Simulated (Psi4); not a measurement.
Interaction calculation, with input and output: SiHClO4 (part 1 of 3)

SiHClO4, computed with M06-2X/cc-pVTZ, RKS (Psi4 1.11).

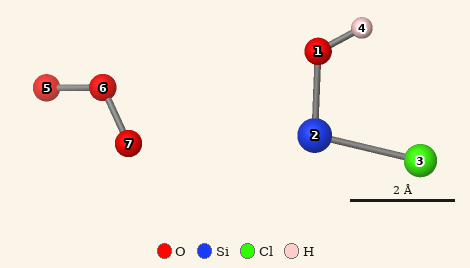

*The input geometry (ball-and-stick view, seen on its broad side; atoms are numbered from 1 in the order of the input).*

Bond lengths as drawn: Cl–Si 2.11 Å, H–O 0.96 Å, O–O 1.24 Å and O–Si 1.64 Å.

Key numbers

- outcome: converged
- basis functions: 202
- hardware: 1 thread of Intel Xeon (Granite Rapids), 64 GiB of memory available, shared host
- wall time: 51 s
- peak memory: 1.1 GiB

Input file (clho4si.inp)
```
memory 1600 MB

molecule dimer {
  0 1
  O     -0.925680     0.465220    -0.303620
  Si    -0.448080    -0.774680     0.652070
  Cl     1.648420    -0.685980     0.426480
  H     -0.274680     0.995420    -0.774930
  --
  0 1
  O     -5.650070    -1.987510     0.562830
  O     -4.629750    -1.316090     0.764460
  O     -3.805590    -1.731310     1.589600
  units angstrom
  symmetry c1
  no_reorient
  no_com
}

set basis cc-pVTZ
set reference rks

e, wfn = energy('m06-2x', bsse_type=['cp', 'nocp'], return_wfn=True)
```

Launch command:
```bash
psi4 clho4si.inp clho4si.out -n 1
```

The program's output
```
Psi4 1.11 release

  //>>>>>>>>>>>>>>>>>>>>>>>>>>>>>>>>>>>//
  //   ManyBody Setup: N-Body Levels 2 //
  //<<<<<<<<<<<<<<<<<<<<<<<<<<<<<<<<<<<//

    Model chemistry "(auto)" (§A):          5
        Number of 1-body computations:      4 (nocp: 2, cp: 2, vmfc_compute: 0)
        Number of 2-body computations:      1 (nocp: 1, cp: 1, vmfc_compute: 0)

    -----------------------------------------------------------------------
                               Psi4 1.11 release

    h
    h
    h

    -----------------------------------------------------------------------

    Memory:     1.5 GiB
    Threads:    1
                ecpint, einsums, f̶o̶r̶t̶e̶, gauxc, gcp, g̶d̶m̶a̶, geometric, g̶p̶u̶_̶d̶f̶c̶c̶,
                i̶n̶t̶e̶g̶r̶a̶t̶o̶r̶x̶x̶, i̶p̶i̶, libefp, m̶d̶i̶, m̶p̶2̶d̶, m̶r̶c̶c̶, ooo,
                o̶p̶e̶n̶f̶e̶r̶m̶i̶o̶n̶p̶s̶i̶4̶, pcmsolver, p̶s̶i̶4̶f̶o̶c̶k̶c̶i̶, p̶s̶i̶x̶a̶s̶,
                p̶y̶e̶i̶n̶s̶u̶m̶s̶, r̶e̶s̶p̶, s̶i̶m̶i̶n̶t̶, s̶n̶s̶m̶p̶2̶,
                v̶2̶r̶d̶m̶_̶c̶a̶s̶s̶c̶f̶

   => Loading Basis Set <=

    Name: CC-PVTZ
    Role: ORBITAL
    Keyword: BASIS

         ---------------------------------------------------------
                                   SCF
                              RKS Reference
                        1 Threads,   1525 MiB Core
         ---------------------------------------------------------

  ==> Geometry <==

    Molecular point group: c1
    Full point group: C1

    Geometry (in Bohr), charge = 0, multiplicity = 1:

       Center              X                  Y                   Z               Mass
    ------------   -----------------  -----------------  -----------------  -----------------
         O           -1.749281679814     0.879138388086    -0.573758646211    15.994914619570
         SI          -0.846748482295    -1.463933034870     1.232233714627    27.976926534650
         CL           3.115062339727    -1.296314327542     0.805930397985    34.968852682000
         H           -0.519069972141     1.881071179803    -1.464405466401     1.007825032230

  Running in c1 symmetry.

  Rotational constants: A =      0.47747  B =      0.12291  C =      0.09775 [cm^-1]
  Rotational constants: A =  14314.04076  B =   3684.75795  C =   2930.40533 [MHz]
  Nuclear repulsion =  131.427960496160722

  Charge       = 0
  Multiplicity = 1
  Electrons    = 40
  Nalpha       = 20
  Nbeta        = 20

  ==> Algorithm <==

  SCF Algorithm Type is DF.
  DIIS enabled.
  MOM disabled.
  Fractional occupation disabled.
  Guess Type is SAD.
  Energy threshold   = 1.00e-06
  Density threshold  = 1.00e-06
  Integral threshold = 1.00e-12

  ==> Primary Basis <==

  Basis Set: CC-PVTZ
    Blend: CC-PVTZ
    Number of shells: 40
    Number of basis functions: 112
    Number of Cartesian functions: 128
    Spherical Harmonics?: true
    Max angular momentum: 3

  ==> DFT Potential <==

   => LibXC <=

    Version 7.1.2

   => Composite Functional: M06-2X <=

    Deriv               =              1
    GGA                 =           TRUE
    Meta                =           TRUE

    Exchange Hybrid     =           TRUE
    MP2 Hybrid          =          FALSE

   => Exchange Functionals <=

    1.0000   XC_HYB_MGGA_X_M06_2X

   => Exact (HF) Exchange <=

    0.5400               HF

   => Correlation Functionals <=

    1.0000   XC_MGGA_C_M06_2X

   => LibXC Density Thresholds  <==

    XC_MGGA_C_M06_2X:  1.00E-12
    XC_HYB_MGGA_X_M06_2X:  1.00E-15

   => Molecular Quadrature <=

    Radial Scheme          =       TREUTLER
    Pruning Scheme         =           NONE
    Nuclear Scheme         =       TREUTLER

    Blocking Scheme        =         OCTREE
    BS radius alpha        =              1
    Pruning alpha          =              1
    Radial Points          =             75
    Spherical Points       =            302
    Total Points           =          86131
    Total Blocks           =            706
    Max Points             =            256
    Max Functions          =            112
    Weights Tolerance      =       1.00E-15

   => Loading Basis Set <=

    Name: (CC-PVTZ AUX)
    Role: JKFIT
    Keyword: DF_BASIS_SCF

  ==> Integral Setup <==

  DFHelper Memory: AOs need 0.036 GiB; user supplied 0.500 GiB.
  SCF_SUBTYPE=INCORE selected. In-core MEM_DF algorithm will be used.
  Using in-core AOs.

  ==> MemDFJK: Density-Fitted J/K Matrices <==

    J tasked:                   Yes
    K tasked:                   Yes
    wK tasked:                   No
    Memory [MiB]:               511
    Algorithm:                 Core
    Schwarz Cutoff:           1E-12
    Mask sparsity (%):       0.0000
    Fitting Condition:        1E-10

   => Auxiliary Basis Set <=

  Basis Set: (CC-PVTZ AUX)
    Blend: CC-PVTZ-JKFIT
    Number of shells: 109
    Number of basis functions: 351
    Number of Cartesian functions: 421
    Spherical Harmonics?: true
    Max angular momentum: 4

  Cached 100.0% of DFT collocation blocks in 0.618 [GiB].

  Minimum eigenvalue in the overlap matrix is 2.1297890704E-03.
  Reciprocal condition number of the overlap matrix is 4.2082741536E-04.
    Using symmetric orthogonalization.

  ==> Pre-Iterations <==

  SCF Guess: Superposition of Atomic Densities via on-the-fly atomic UHF (no occupation information).

   -------------------------
    Irrep   Nso     Nmo
   -------------------------
     A        112     112
   -------------------------
    Total     112     112
   -------------------------

  ==> Iterations <==

                           Total Energy        Delta E     RMS |[F,P]|

   @DF-RKS iter SAD:  -825.04776460269943   -8.25048e+02   0.00000e+00
   @DF-RKS iter   1:  -825.46776936499271   -4.20005e-01   5.43917e-03 ADIIS/DIIS
   @DF-RKS iter   2:  -825.38325213345320    8.45172e-02   6.93933e-03 ADIIS/DIIS
   @DF-RKS iter   3:  -825.59167001775052   -2.08418e-01   6.96264e-04 ADIIS/DIIS
   @DF-RKS iter   4:  -825.59397063451627   -2.30062e-03   1.38337e-04 ADIIS/DIIS
   @DF-RKS iter   5:  -825.59407546039836   -1.04826e-04   4.69290e-05 DIIS
   @DF-RKS iter   6:  -825.59408917678979   -1.37164e-05   1.14650e-05 DIIS
   @DF-RKS iter   7:  -825.59409003981148   -8.63022e-07   2.40746e-06 DIIS
   @DF-RKS iter   8:  -825.59409009929277   -5.94813e-08   8.07700e-07 DIIS
  Energy and wave function converged.

  ==> Post-Iterations <==

   Electrons on quadrature grid:
      Ntotal   =   39.9999979058 ; deviation = -2.094e-06

    Orbital Energies [Eh]
    ---------------------

    Doubly Occupied:

       1A   -102.661723     2A    -67.093363     3A    -19.653289
       4A     -9.801792     5A     -7.521317     6A     -7.519766
       7A     -7.519018     8A     -5.610575     9A     -3.918871
      10A     -3.917892    11A     -3.915277    12A     -1.154817
      13A     -0.915811    14A     -0.655451    15A     -0.534795
      16A     -0.461116    17A     -0.460211    18A     -0.397149
      19A     -0.391839    20A     -0.318855

    Virtual:

      21A     -0.042047    22A      0.038599    23A      0.065776
      24A      0.102629    25A      0.193585    26A      0.236375
      27A      0.242315    28A      0.269562    29A      0.279930
      30A      0.285914    31A      0.300805    32A      0.323990
      33A      0.398193    34A      0.405094    35A      0.424736
      36A      0.470351    37A      0.510920    38A      0.525000
      39A      0.554983    40A      0.626468    41A      0.635768
      42A      0.645222    43A      0.671807    44A      0.714016
      45A      0.752020    46A      0.800451    47A      0.883260
      48A      0.955893    49A      0.959654    50A      0.973607
      51A      0.991912    52A      1.054808    53A      1.065245
      54A      1.115114    55A      1.133844    56A      1.137314
      57A      1.170919    58A      1.246858    59A      1.267784
      60A      1.341374    61A      1.387118    62A      1.517595
      63A      1.801217    64A      1.931322    65A      1.957158
      66A      1.962768    67A      1.966562    68A      1.984840
      69A      2.009529    70A      2.032252    71A      2.050910
      72A      2.090298    73A      2.123601    74A      2.126301
      75A      2.171737    76A      2.203356    77A      2.205915
      78A      2.240314    79A      2.272260    80A      2.290902
      81A      2.343137    82A      2.470625    83A      2.509911
      84A      2.571743    85A      2.694595    86A      2.840980
      87A      3.230248    88A      3.247689    89A      3.490128
      90A      3.536279    91A      3.738173    92A      3.778702
      93A      3.823738    94A      4.066385    95A      4.145434
      96A      4.412034    97A      4.556354    98A      4.914811
      99A      5.020453   100A      5.170867   101A      5.187926
     102A      5.416925   103A      5.455232   104A      6.370880
     105A      6.475634   106A      6.499890   107A      6.505747
     108A      6.607010   109A      6.651811   110A      6.971504
     111A      7.145729   112A     11.014096

    Final Occupation by Irrep:
              A
    DOCC [    20 ]
    NA   [    20 ]
    NB   [    20 ]

  @DF-RKS Final Energy:  -825.59409009929277

   => Energetics <=

    Nuclear Repulsion Energy =            131.4279604961607220
    One-Electron Energy =               -1402.7762939722615556
    Two-Electron Energy =                 473.3431844550507321
    DFT Exchange-Correlation Energy =     -27.5889410782426339
    Empirical Dispersion Energy =           0.0000000000000000
    VV10 Nonlocal Energy =                  0.0000000000000000
    Total Energy =                       -825.5940900992927709

Computation Completed

Properties will be evaluated at   0.000000,   0.000000,   0.000000 [a0]

Properties computed using the SCF density matrix

 Multipole Moments:

 ------------------------------------------------------------------------------------
     Multipole            Electronic (a.u.)      Nuclear  (a.u.)        Total (a.u.)
 ------------------------------------------------------------------------------------

 L = 1.  Multiply by 2.5417464519 to convert [e a0] to [Debye]
 Dipole X            :        -26.7462900           26.5882576           -0.1580324
 Dipole Y            :         33.8833698          -33.6182278            0.2651421
 Dipole Z            :        -25.0975362           24.8976141           -0.1999220
 Magnitude           :                                                    0.3677545

 ------------------------------------------------------------------------------------

	total time  =          7 seconds =       0.12 minutes

    Psi4 run time: 0:00:06.47

    -----------------------------------------------------------------------
                               Psi4 1.11 release

    h
    h
    h

    -----------------------------------------------------------------------

    Memory:     1.5 GiB
    Threads:    1
                ecpint, einsums, f̶o̶r̶t̶e̶, gauxc, gcp, g̶d̶m̶a̶, geometric, g̶p̶u̶_̶d̶f̶c̶c̶,
                i̶n̶t̶e̶g̶r̶a̶t̶o̶r̶x̶x̶, i̶p̶i̶, libefp, m̶d̶i̶, m̶p̶2̶d̶, m̶r̶c̶c̶, ooo,
                o̶p̶e̶n̶f̶e̶r̶m̶i̶o̶n̶p̶s̶i̶4̶, pcmsolver, p̶s̶i̶4̶f̶o̶c̶k̶c̶i̶, p̶s̶i̶x̶a̶s̶,
                p̶y̶e̶i̶n̶s̶u̶m̶s̶, r̶e̶s̶p̶, s̶i̶m̶i̶n̶t̶, s̶n̶s̶m̶p̶2̶,
                v̶2̶r̶d̶m̶_̶c̶a̶s̶s̶c̶f̶

  ==> Geometry <==

    Molecular point group: c1
    Full point group: C1

    Geometry (in Bohr), charge = 0, multiplicity = 1:

       Center              X                  Y                   Z               Mass
    ------------   -----------------  -----------------  -----------------  -----------------
         O          -10.677084889665    -3.755849571609     1.063594555191    15.994914619570
         O           -8.748959529338    -2.487049656454     1.444620033867    15.994914619570
         O           -7.191522845781    -3.271701738266     3.003908649028    15.994914619570

  Running in c1 symmetry.

  Rotational constants: A =      0.89784  B =      0.01336  C =      0.01320 [cm^-1]
  Rotational constants: A =  26916.43677  B =    400.62687  C =    395.66807 [MHz]
  Nuclear repulsion =   70.641752571492873

  Charge       = 0
  Multiplicity = 1
  Electrons    = 24
  Nalpha       = 12
  Nbeta        = 12

  ==> Primary Basis <==

  Basis Set: CC-PVTZ
    Blend: CC-PVTZ
    Number of shells: 30
    Number of basis functions: 90
    Number of Cartesian functions: 105
    Spherical Harmonics?: true
    Max angular momentum: 3

   => Molecular Quadrature <=

    Radial Scheme          =       TREUTLER
    Pruning Scheme         =           NONE
    Nuclear Scheme         =       TREUTLER

    Blocking Scheme        =         OCTREE
    BS radius alpha        =              1
    Pruning alpha          =              1
    Radial Points          =             75
    Spherical Points       =            302
    Total Points           =          63631
    Total Blocks           =            543
    Max Points             =            256
    Max Functions          =             90
    Weights Tolerance      =       1.00E-15

  ==> Integral Setup <==

  DFHelper Memory: AOs need 0.016 GiB; user supplied 0.749 GiB.
  SCF_SUBTYPE=INCORE selected. In-core MEM_DF algorithm will be used.
  Using in-core AOs.

  ==> MemDFJK: Density-Fitted J/K Matrices <==

    J tasked:                   Yes
    K tasked:                   Yes
    wK tasked:                   No
    Memory [MiB]:               767
    Algorithm:                 Core
    Schwarz Cutoff:           1E-12
    Mask sparsity (%):       0.0000
    Fitting Condition:        1E-10

   => Auxiliary Basis Set <=

  Basis Set: (CC-PVTZ AUX)
    Blend: CC-PVTZ-JKFIT
    Number of shells: 75
    Number of basis functions: 237
    Number of Cartesian functions: 288
    Spherical Harmonics?: true
    Max angular momentum: 4

  Cached 100.0% of DFT collocation blocks in 0.368 [GiB].

  Minimum eigenvalue in the overlap matrix is 3.5850084057E-03.
  Reciprocal condition number of the overlap matrix is 8.3007740245E-04.
    Using symmetric orthogonalization.

  ==> Pre-Iterations <==

  SCF Guess: Superposition of Atomic Densities via on-the-fly atomic UHF (no occupation information).

   -------------------------
    Irrep   Nso     Nmo
   -------------------------
     A         90      90
   -------------------------
    Total      90      90
   -------------------------

  ==> Iterations <==

                           Total Energy        Delta E     RMS |[F,P]|

   @DF-RKS iter SAD:  -225.07202682514657   -2.25072e+02   0.00000e+00
   @DF-RKS iter   1:  -225.26049419731024   -1.88467e-01   7.28942e-03 ADIIS/DIIS
   @DF-RKS iter   2:  -225.07981589239489    1.80678e-01   1.16051e-02 ADIIS/DIIS
   @DF-RKS iter   3:  -225.39896813632305   -3.19152e-01   5.32140e-04 ADIIS/DIIS
   @DF-RKS iter   4:  -225.39958851466702   -6.20378e-04   1.02690e-04 ADIIS/DIIS
   @DF-RKS iter   5:  -225.39962351968245   -3.50050e-05   1.63215e-05 DIIS
   @DF-RKS iter   6:  -225.39962497094893   -1.45127e-06   4.92244e-06 DIIS
   @DF-RKS iter   7:  -225.39962506397555   -9.30266e-08   3.07154e-06 DIIS
   @DF-RKS iter   8:  -225.39962506932557   -5.35002e-09   3.06970e-06 DIIS
   @DF-RKS iter   9:  -225.39962509759479   -2.82692e-08   2.59953e-07 DIIS
  Energy and wave function converged.

  ==> Post-Iterations <==

   Electrons on quadrature grid:
      Ntotal   =   24.0000032281 ; deviation = 3.228e-06

    Final Occupation by Irrep:
              A
    DOCC [    12 ]
    NA   [    12 ]
    NB   [    12 ]

  @DF-RKS Final Energy:  -225.39962509759479

   => Energetics <=

    Nuclear Repulsion Energy =             70.6417525714928729
    One-Electron Energy =                -448.8893213379739109
    Two-Electron Energy =                 165.1180775856730918
    DFT Exchange-Correlation Energy =     -12.2701339167868575
    Empirical Dispersion Energy =           0.0000000000000000
    VV10 Nonlocal Energy =                  0.0000000000000000
    Total Energy =                       -225.3996250975947930

Computation Completed

Properties will be evaluated at   0.000000,   0.000000,   0.000000 [a0]

Properties computed using the SCF density matrix

 Multipole Moments:

 ------------------------------------------------------------------------------------
     Multipole            Electronic (a.u.)      Nuclear  (a.u.)        Total (a.u.)
 ------------------------------------------------------------------------------------

 L = 1.  Multiply by 2.5417464519 to convert [e a0] to [Debye]
 Dipole X            :        212.9839004         -212.9405381            0.0433623
 Dipole Y            :         76.3569916          -76.1168077            0.2401839
 Dipole Z            :        -44.2347997           44.0969859           -0.1378138
 Magnitude           :                                                    0.2802878

 ------------------------------------------------------------------------------------

	total time  =          3 seconds =       0.05 minutes

    Psi4 run time: 0:00:02.79

    -----------------------------------------------------------------------
                               Psi4 1.11 release

    h
    h
    h
```
